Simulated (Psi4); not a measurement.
**Single-point calculation, with input and output: AlH$_{3}$Br (charge −1)**

The run: single-point calculation of AlH$_{3}$Br, charge −1. Method and program: M06-HF/aug-cc-pVDZ-DK, RKS, sfX2C (Psi4 1.11).

The geometry comes from this level: GFN2-xTB.

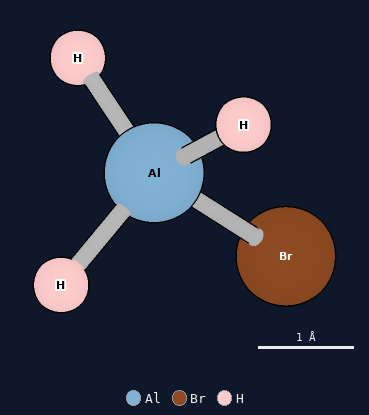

**Figure 1.** The structure (ball-and-stick view, seen at a tilt). Sticks mark near contacts. Bond lengths as drawn: Al–Br 2.30 Å and Al–H 1.60 Å.

Results in brief:

- outcome: converged
- total energy: −2851.251129 hartree
- basis functions: 90
- HOMO: −5.48 eV
- LUMO: 2.48 eV
- hardware: 1 thread of Intel Xeon @ 2.90GHz (Ice Lake), 16 GiB of memory available, shared host
- wall time: 61 s
- peak memory: 1.1 GiB

Remarks:

Settings chosen away from the usual ones: guess set to core; diis_max_vecs set to 8; scf_type set to dfdirj+cosx (from mem_df).

The input (job.py):
```python
import psi4

psi4.set_memory(1600000000)
psi4.set_num_threads(1)
psi4.set_output_file('psi4.out', False)

geom = psi4.geometry("""
-1 1
Al     0.111890    -0.001540    -0.142390
Br    -1.314590     0.020460     1.667290
H      0.134100     1.487580    -0.738230
H     -0.483530    -1.058610    -1.191520
H      1.552130    -0.447890     0.404850
""")

psi4.set_options({
    'reference': 'rks',
    'scf_type': 'dfdirj+cosx',
    'guess': 'core',
    'diis_max_vecs': 8,
    'maxiter': 80,
    'relativistic': 'x2c',
})

energy_value = psi4.energy('m06-hf/aug-cc-pVDZ-DK', molecule=geom)
print('E =', round(energy_value, 9))
for k, v in sorted(psi4.core.scalar_variables().items()):
    print(f'{k:45s} {v:18.10f}')
```

Run as:
```bash
python job.py
```

The program's output:
```
Psi4 1.11 release

Relativistic analytic gradients are not implemented yet, re-routing to finite differences.

   => Loading Basis Set <=

    Name: AUG-CC-PVDZ-DK
    Role: ORBITAL
    Keyword: BASIS

         ---------------------------------------------------------
                                   SCF
                              RKS Reference
                        1 Threads,   1525 MiB Core
         ---------------------------------------------------------

  ==> Geometry <==

    Molecular point group: c1
    Full point group: C1

    Geometry (in Angstrom), charge = -1, multiplicity = 1:

       Center              X                  Y                   Z               Mass
    ------------   -----------------  -----------------  -----------------  -----------------
         AL           1.025506600963    -0.015807368299    -1.301012278996    26.981538530000
         BR          -0.400973399037     0.006192631701     0.508667721004    78.918337600000
         H            1.047716600963     1.473312631701    -1.896852278996     1.007825032230
         H            0.430086600963    -1.072877368299    -2.350142278996     1.007825032230
         H            2.465746600963    -0.462157368299    -0.753772278996     1.007825032230

  Running in c1 symmetry.

  Rotational constants: A =      2.36713  B =      0.13557  C =      0.13556 [cm^-1]
  Rotational constants: A =  70964.67581  B =   4064.20572  C =   4064.07738 [MHz]
  Nuclear repulsion =  135.491188505675325

  Charge       = -1
  Multiplicity = 1
  Electrons    = 52
  Nalpha       = 26
  Nbeta        = 26

  ==> Algorithm <==

  SCF Algorithm Type is DFDIRJ+COSX.
  DIIS enabled.
  MOM disabled.
  Fractional occupation disabled.
  Guess Type is CORE.
  Energy threshold   = 1.00e-06
  Density threshold  = 1.00e-06
  Integral threshold = 1.00e-12

  ==> Primary Basis <==

  Basis Set: AUG-CC-PVDZ-DK
    Blend: AUG-CC-PVDZ-DK
    Number of shells: 40
    Number of basis functions: 90
    Number of Cartesian functions: 95
    Spherical Harmonics?: true
    Max angular momentum: 2

  ==> DFT Potential <==

   => LibXC <=

    Version 7.1.2

   => Composite Functional: M06-HF <=

    Deriv               =              1
    GGA                 =           TRUE
    Meta                =           TRUE

    Exchange Hybrid     =           TRUE
    MP2 Hybrid          =          FALSE

   => Exchange Functionals <=

    1.0000   XC_HYB_MGGA_X_M06_HF

   => Exact (HF) Exchange <=

    1.0000               HF

   => Correlation Functionals <=

    1.0000   XC_MGGA_C_M06_HF

   => LibXC Density Thresholds  <==

    XC_MGGA_C_M06_HF:  1.00E-12
    XC_HYB_MGGA_X_M06_HF:  1.00E-15

   => Molecular Quadrature <=

    Radial Scheme          =       TREUTLER
    Pruning Scheme         =           NONE
    Nuclear Scheme         =       TREUTLER

    Blocking Scheme        =         OCTREE
    BS radius alpha        =              1
    Pruning alpha          =              1
    Radial Points          =             75
    Spherical Points       =            302
    Total Points           =         110918
    Total Blocks           =            892
    Max Points             =            255
    Max Functions          =             90
    Weights Tolerance      =       1.00E-15

   => Loading Basis Set <=

    Name: (AUG-CC-PVDZ-DK AUX)
    Role: JKFIT
    Keyword: DF_BASIS_SCF

   => Loading Basis Set <=

    Name: (AUG-CC-PVDZ-DK AUX)
    Role: DECON
    Keyword: BASIS_RELATIVISTIC

  ==> Integral Setup <==

  ==> CompositeJK: Mix-and-Match J+K Algorithm Combos <==

    J tasked:                  Yes
    J algorithm:           DF-DirJ
    K tasked:                  Yes
    K algorithm:              COSX
    wK tasked:                  No
    Integrals threads:           1
    Memory [MiB]:              453
    Incremental Fock:           No
    Screening Type:           CSAM

  ==> DF-DirJ: Integral-Direct Density-Fitted J <==

    J Screening Cutoff:      1E-12

  ==> COSX: Chain-of-Spheres Semi-Numerical K <==

    K Screening Cutoff:       1E-12
    K Density Cutoff:         1E-10
    K Basis Cutoff:           1E-10
    K Overlap Fitting:          Yes

  Cached 100.0% of DFT collocation blocks in 0.675 [GiB].

 OEINTS: Using relativistic (X2C) overlap, kinetic, and potential integrals.
         ------------------------------------------------------------
         Spin-Free X2C Integrals at the One-Electron Level (SFX2C-1e)
         ------------------------------------------------------------

  ==> X2C Options <==

    Computational Basis: AUG-CC-PVDZ-DK
    X2C Basis: (AUG-CC-PVDZ-DK AUX)
    The X2C Hamiltonian will be computed in the X2C Basis

    Comparing only 90 out of 169 elements of H_Dirac

    The 1-norm of |H_X2C - H_Dirac| is: 623.286367758854

    WARNING: The X2C and Dirac Hamiltonians have substatially different eigenvalues!
             This is probably caused by the recontraction of the basis set.

  Minimum eigenvalue in the overlap matrix is 1.2477606880E-03.
  Reciprocal condition number of the overlap matrix is 1.7115953904E-04.
    Using symmetric orthogonalization.

  ==> Pre-Iterations <==

  SCF Guess: Core (One-Electron) Hamiltonian.

   -------------------------------------------------------
    Irrep   Nso     Nmo     Nalpha   Nbeta   Ndocc  Nsocc
   -------------------------------------------------------
     A         90      90      26      26      26       0
   -------------------------------------------------------
    Total      90      90      26      26      26       0
   -------------------------------------------------------

  ==> Iterations <==

                        Total Energy        Delta E     RMS |[F,P]|

   @RKS iter   1: -2827.40774817666988   -2.82741e+03   3.31108e-02 ADIIS/DIIS
   @RKS iter   2: -2694.57299216963656    1.32835e+02   9.55557e-02 ADIIS/DIIS
   @RKS iter   3: -2837.90269341783869   -1.43330e+02   2.35123e-02 ADIIS/DIIS
   @RKS iter   4: -2844.20893190839297   -6.30624e+00   2.10089e-02 ADIIS/DIIS
   @RKS iter   5: -2850.98499087715663   -6.77606e+00   6.27733e-03 ADIIS/DIIS
   @RKS iter   6: -2851.15142380636235   -1.66433e-01   3.65779e-03 ADIIS/DIIS
   @RKS iter   7: -2851.21143034080342   -6.00065e-02   1.54538e-03 ADIIS/DIIS
   @RKS iter   8: -2851.22876265770856   -1.73323e-02   6.54453e-04 ADIIS/DIIS
   @RKS iter   9: -2851.23203443367356   -3.27178e-03   1.02756e-04 ADIIS/DIIS
   @RKS iter  10: -2851.23211391133418   -7.94777e-05   3.24031e-05 DIIS
   @RKS iter  11: -2851.23211681364455   -2.90231e-06   3.33415e-06 DIIS
   @RKS iter  12: -2851.23211657181037    2.41834e-07   8.76126e-07 DIIS
  Energy and wave function converged with early screening.
  Continuing SCF iterations with tighter screening.

   @RKS iter  13: -2851.25112867570078   -1.90121e-02   2.64062e-04 ADIIS/DIIS
  Energy and wave function converged.

  ==> Post-Iterations <==

   Electrons on quadrature grid:
      Ntotal   =   51.9999764942 ; deviation = -2.351e-05

    Orbital Energies [Eh]
    ---------------------

    Doubly Occupied:

       1A   -496.307330     2A    -65.795458     3A    -58.280814
       4A    -58.280400     5A    -58.280396     6A    -57.769018
       7A     -9.390440     8A     -7.014072     9A     -7.011466
      10A     -7.011461    11A     -4.419108    12A     -2.913086
      13A     -2.912008    14A     -2.911698    15A     -2.895148
      16A     -2.894618    17A     -2.894605    18A     -2.891610
      19A     -2.891497    20A     -0.798994    21A     -0.382616
      22A     -0.260153    23A     -0.260060    24A     -0.256404
      25A     -0.202118    26A     -0.201532

    Virtual:

      27A      0.091073    28A      0.091133    29A      0.093062
      30A      0.119794    31A      0.173965    32A      0.174037
      33A      0.180223    34A      0.205051    35A      0.227648
      36A      0.227686    37A      0.242603    38A      0.248831
      39A      0.248925    40A      0.301050    41A      0.301197
      42A      0.337443    43A      0.364786    44A      0.400057
      45A      0.401210    46A      0.401354    47A      0.439875
      48A      0.447285    49A      0.447595    50A      0.503037
      51A      0.503292    52A      0.506855    53A      0.527867
      54A      0.527942    55A      0.550928    56A      0.608870
      57A      0.609077    58A      0.654784    59A      0.655022
      60A      0.670270    61A      0.691752    62A      0.727320
      63A      0.727440    64A      0.807479    65A      0.828973
      66A      0.829311    67A      0.915495    68A      0.933877
      69A      0.935384    70A      0.986625    71A      0.987234
      72A      1.042398    73A      1.102306    74A      1.135927
      75A      1.137698    76A      1.275540    77A      1.323416
      78A      1.325605    79A      1.373244    80A      1.373446
      81A      1.394578    82A      1.740819    83A      1.807409
      84A      1.808039    85A      1.849120    86A      1.864275
      87A      1.865654    88A      1.945218    89A      2.035901
      90A      2.037513

    Final Occupation by Irrep:
              A
    DOCC [    26 ]
    NA   [    26 ]
    NB   [    26 ]

  @RKS Final Energy: -2851.25112867570078

   => Energetics <=

    Nuclear Repulsion Energy =            135.4911885056753249
    One-Electron Energy =               -4243.9321467615045549
    Two-Electron Energy =                1259.9243357767677480
    DFT Exchange-Correlation Energy =      -2.7345061966393200
    Empirical Dispersion Energy =           0.0000000000000000
    VV10 Nonlocal Energy =                  0.0000000000000000
    Total Energy =                      -2851.2511286757007838

Computation Completed

Properties will be evaluated at   0.000000,   0.000000,   0.000000 [a0]

Properties computed using the SCF density matrix

 Multipole Moments:

 ------------------------------------------------------------------------------------
     Multipole            Electronic (a.u.)      Nuclear  (a.u.)        Total (a.u.)
 ------------------------------------------------------------------------------------

 L = 1.  Multiply by 2.5417464519 to convert [e a0] to [Debye]
 Dipole X            :         -7.2739389            6.1247283           -1.1492106
 Dipole Y            :          0.1165027           -0.0953854            0.0211173
 Dipole Z            :          9.2234874           -7.7678255            1.4556620
 Magnitude           :                                                    1.8547460

 ------------------------------------------------------------------------------------

	total time  =         60 seconds =       1.00 minutes
```

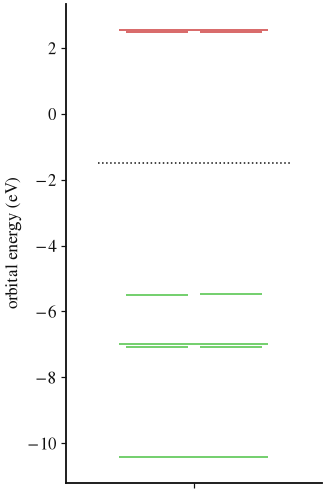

**Figure 2.** Orbital energies near the frontier; the dotted line parts filled from empty levels, and levels within 0.02 eV of each other stand side by side. Highest filled −5.48 eV, lowest empty 2.48 eV, 7.96 eV apart.
